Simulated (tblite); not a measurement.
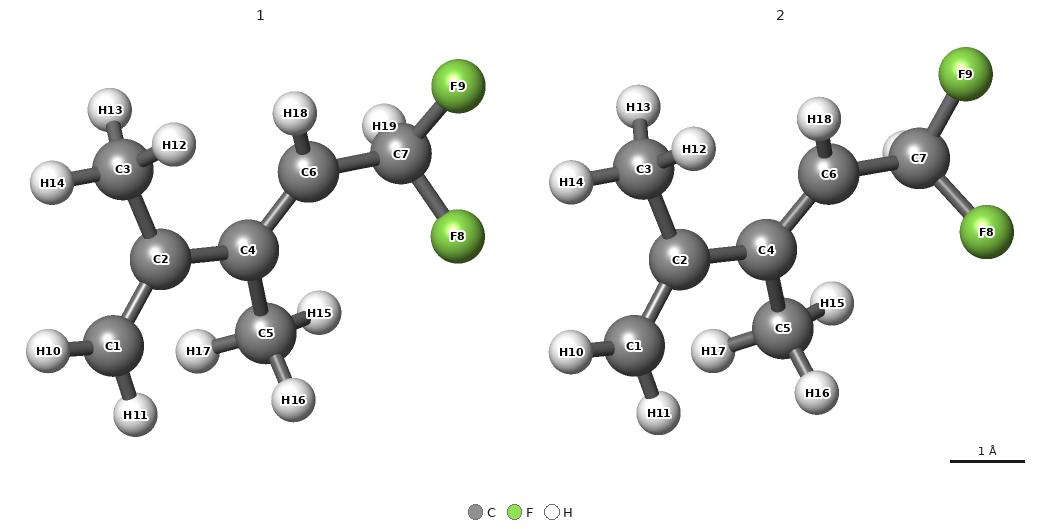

Two geometries of C7H10F2, drawn at one scale. One is the start of a relaxation, the other its converged end. Style: ball-and-stick. Shown from a free direction.

All numbers below come from tblite, GFN2-xTB geometry optimisation, gas phase. 

Question: Which one is relaxed?

Answer: Structure 2 is the relaxed one. The energy falls by 10.3 kJ/mol in 60 geometry steps. The largest move after the best rigid fit is that of H19, 0.37 Å. Largest moves by element: H 0.37 Å, F 0.34 Å, C 0.09 Å. Near-neighbour distances that change, for instance: C4–C5 1.530 → 1.500 Å, C1–H10 1.099 → 1.077 Å, C7–H19 1.088 → 1.105 Å, C1–C2 1.347 → 1.331 Å. Bond angles that change, for instance: C4–C6–C7 128.0° → 124.6°, H15–C5–H17 106.1° → 108.9°, C6–C7–H19 111.4° → 114.0°. Groups turn about C6–C7 by about 20°. The run took 0.66 s on 1 thread of Arm Neoverse N1 (shared host).
